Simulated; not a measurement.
# P on the Mo(110) surface

P atoms on one face of a Mo(110) slab of four planes, one for every four atoms of the outermost plane. The atoms were relaxed with PBE. Deeper planes are drawn paler.

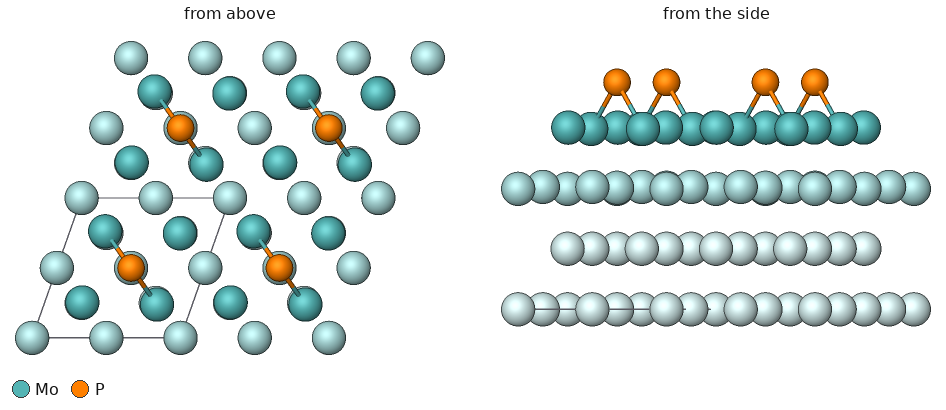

Each P sits on a bridge between two atoms, 1.69 Å above the outermost plane of Mo, with P–Mo distances of 2.38 Å. Whether another site would be lower in energy isn't told by this run.

Measured cost: 6.2 min on 4 threads of Arm Neoverse V1, shared host (relaxation of atoms and DOS, PBE, Mo16P, 17 atoms, k-mesh 6×6×1, cutoff 420 eV).
